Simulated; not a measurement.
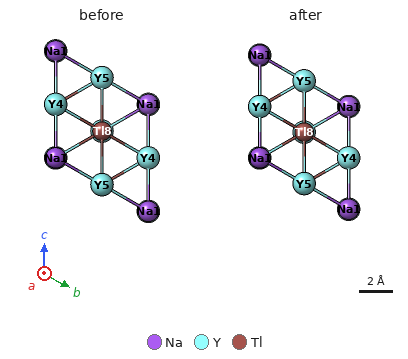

The structure of crystalline NaY4Tl3 (a generated structure, set up in Im-3m) (coarse preliminary run) before (left) and after (right) a relaxation, at one scale.

Style: ball-and-stick. Shown: the cell of the calculation, along the a axis.

The calculation used DFT PBE, scalar-relativistic, plane waves, PAW. (plane-wave cutoff 420 eV; k-point mesh 4 × 4 × 4; occupations gaussian; smearing width 0.1 eV; no spin polarisation; cell and atoms relaxed; force threshold 0.04 eV/Å; at most 70 steps)

> Summarise the run.

The energy falls by 59.1 meV per atom in 2 accepted moves (3 points after the start). All forces vanish by symmetry, so only the cell relaxes. Pressure: −4.61 GPa at the start and −0.11 GPa at the end. The SCF was repeated once at an unchanged geometry on a basis and grid sized afresh for the cell, which shifted the energy by 0.4 meV per atom at most. No atom moves by more than 0.005 Å relative to the cell. The drawn cell changes as follows: a = b = c 6.886 → 6.613 Å (−4.0 %); the volume changes by −11.4 %. Among the contacts that change: Tl–Y 3.443 → 3.306 Å, Na–Y 3.443 → 3.306 Å. The space group stays Im-3m (No. 229). Cost: 57 s on 1 thread of Intel(R) Xeon(R) Processor @ 2.50GHz (Skylake/Cascade Lake) (shared host), peak memory 0.54 GiB.
